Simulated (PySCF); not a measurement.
# Run report: C₃H₉F₂PSi₂, NMR shielding calculation

System: C₃H₉F₂PSi₂.
Method: GIAO PBE0/pcSseg-1 NMR shielding, non-relativistic, gas phase (PySCF 2.14.0).

The geometry comes from this level: GFN2-xTB. Figures and captions count atoms from 1; the log counts them from 0 in places.

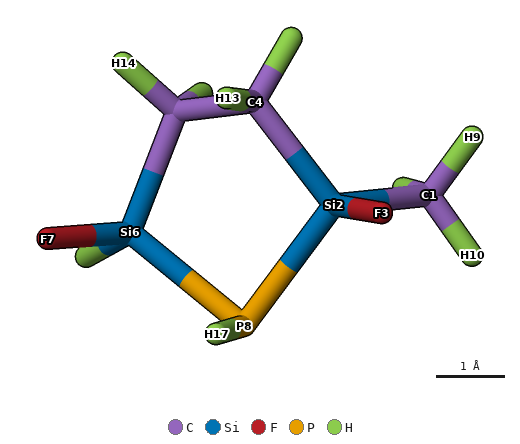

*The structure as given in the input (stick view, seen at a tilt; atoms are numbered from 1 in the order of the input).*

## Summary

```json
{"quantity": "outcome", "value": "converged"}
{"quantity": "total energy", "value": "−1239.159046 hartree"}
{"quantity": "HOMO", "value": "−7.56 eV"}
{"quantity": "LUMO", "value": "−0.61 eV"}
{"quantity": "dipole moment", "value": "2.88 D"}
{"quantity": "isotropic shielding, C", "value": "169.6 to 183.3 ppm"}
{"quantity": "isotropic shielding, Si", "value": "277.0 to 295.0 ppm"}
{"quantity": "isotropic shielding, F", "value": "347.0 to 368.2 ppm"}
{"quantity": "isotropic shielding, P", "value": "648.0 ppm"}
{"quantity": "isotropic shielding, H", "value": "25.9 to 31.9 ppm"}
{"quantity": "hardware", "value": "1 CPU thread, shared host"}
{"quantity": "wall time", "value": "86 s"}
{"quantity": "peak memory", "value": "0.92 GiB"}
```

## Input file
```
{"job": {"kind": "nmr", "xc": "PBE0", "basis": "pcSseg-1"}, "charge": 0, "multiplicity": 1}
C     -2.483549     0.467904    -0.186289
Si    -0.716599     0.959390     0.292261
F     -0.834485     2.304323     1.201921
C      0.217396    -0.330574     1.356542
C      0.938749    -1.347740     0.470022
Si     1.766967    -0.514959    -1.040563
F      3.279526    -0.122217    -0.614996
P      0.573093     1.320245    -1.518694
H     -3.091708     0.301504     0.697049
H     -2.950893     1.256381    -0.767860
H     -2.499512    -0.438043    -0.783567
H     -0.450476    -0.842849     2.049482
H      0.951778     0.201708     1.964994
H      1.677207    -1.900100     1.051889
H      0.216739    -2.081173     0.107552
H      1.961877    -1.398629    -2.179694
H      1.436891     2.176861    -0.857823
```

The first line tells a small driver script what to run in PySCF; the rest is the geometry in Å.

Run as:
```bash
OMP_NUM_THREADS=1 python <driver script> task.json out
```

## What the program printed
```
coarse grid: 15888 points
cycle   1  E = -1238.9760486868  dE =  6.666e-01  |g| = 8.285e-01  |ddm| = 3.772e+00
cycle   2  E = -1238.8561304734  dE =  1.199e-01  |g| = 1.229e+00  |ddm| = 1.632e+00
cycle   3  E = -1239.1003412645  dE = -2.442e-01  |g| = 1.088e-01  |ddm| = 1.027e+00
cycle   4  E = -1239.1027003112  dE = -2.359e-03  |g| = 3.387e-02  |ddm| = 1.213e-01
cycle   5  E = -1239.1029423020  dE = -2.420e-04  |g| = 7.426e-03  |ddm| = 3.458e-02
cycle   6  E = -1239.1029573991  dE = -1.510e-05  |g| = 2.757e-03  |ddm| = 1.381e-02
cycle   7  E = -1239.1029592682  dE = -1.869e-06  |g| = 4.614e-04  |ddm| = 3.612e-03
final grid: 140960 points
cycle   8  E = -1239.1590315588  dE = -3.399e-05  |g| = 7.441e-03  |ddm| = 2.457e-02
cycle   9  E = -1239.1590233491  dE =  8.210e-06  |g| = 9.172e-03  |ddm| = 1.494e-02
cycle  10  E = -1239.1590455962  dE = -2.225e-05  |g| = 6.084e-04  |ddm| = 9.082e-03
cycle  11  E = -1239.1590456696  dE = -7.338e-08  |g| = 2.616e-04  |ddm| = 8.885e-04
cycle  12  E = -1239.1590456827  dE = -1.303e-08  |g| = 4.459e-05  |ddm| = 2.196e-04
cycle  13  E = -1239.1590456829  dE = -2.824e-10  |g| = 2.156e-05  |ddm| = 6.172e-05
```

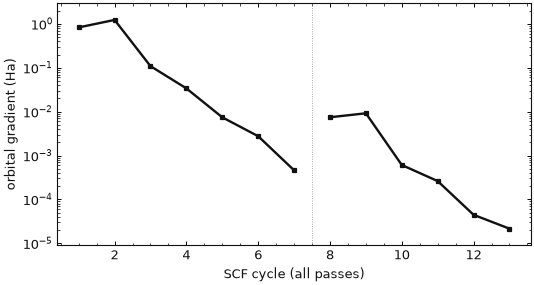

*Convergence of the self-consistent field: orbital gradient against the SCF cycle. The dotted line marks the change from a coarse to the final integration grid.*

The first 7 cycles use a coarse grid, the final grid takes over at cycle 8, and the field converges after 13 cycles in all.

```
converged SCF energy = -1239.1590456829

GIAO shielding tensors (ppm)
atom      isotropic    diamagn.    paramagn.     s11        s22        s33       span
  0 C      183.270     255.333     -72.063    174.329    179.565    195.915     21.586
  1 Si     276.999     878.839    -601.841    242.022    276.348    312.626     70.604
  2 F      347.027     468.017    -120.989    335.452    350.760    354.869     19.416
  3 C      169.628     256.104     -86.476    156.664    172.462    179.757     23.093
  4 C      172.142     255.788     -83.646    165.778    170.272    180.375     14.597
  5 Si     294.995     877.526    -582.531    248.256    312.835    323.895     75.640
  6 F      368.249     466.389     -98.140    339.058    362.515    403.173     64.115
  7 P      647.955     970.406    -322.451    552.827    635.519    755.517    202.690
  8 H       31.220      29.930       1.291     26.539     28.293     38.829     12.291
  9 H       31.022      29.184       1.838     26.394     28.620     38.053     11.659
 10 H       31.885      32.536      -0.651     27.604     30.413     37.639     10.035
 11 H       30.335      32.431      -2.097     25.433     28.396     37.175     11.742
 12 H       30.638      32.678      -2.040     26.103     28.669     37.141     11.038
 13 H       30.205      30.136       0.069     25.089     27.735     37.792     12.703
 14 H       31.556      32.904      -1.347     26.448     29.629     38.592     12.143
 15 H       25.929      28.590      -2.661     22.625     23.504     31.659      9.034
 16 H       31.065      31.311      -0.246     25.894     26.602     40.700     14.806
```

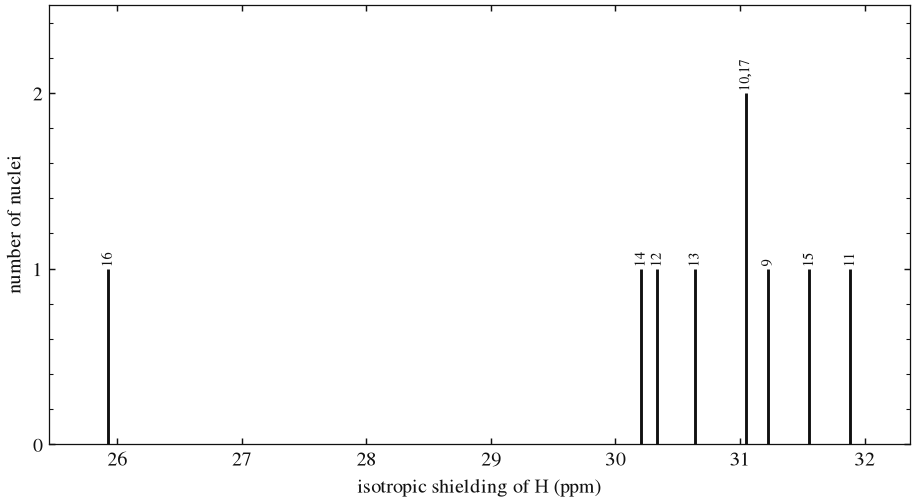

*Isotropic shieldings of the hydrogen nuclei in this fixed geometry, labelled by atom number; shielding grows to the right, so chemical shift grows to the left.*

The least shielded is H16 (25.9 ppm), the most shielded H11 (31.9 ppm).

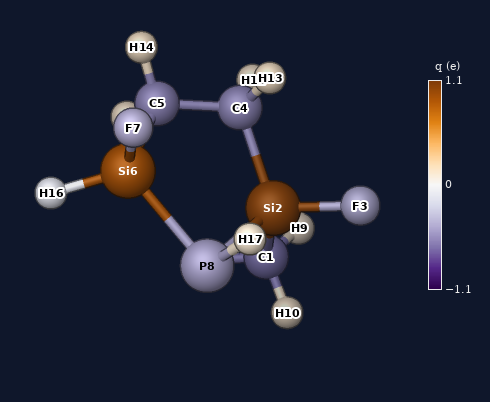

*Mulliken charges, as the colour of each atom (ball-and-stick view, seen at a tilt; atoms are numbered from 1 in the order of the input).*

By element: C −0.62 to −0.54, Si +0.93 to +1.00, F −0.42, P −0.45 and H −0.09 to +0.16 e.

Hardware: one thread of Intel Xeon at 2.5 GHz. The machine was shared with other jobs.
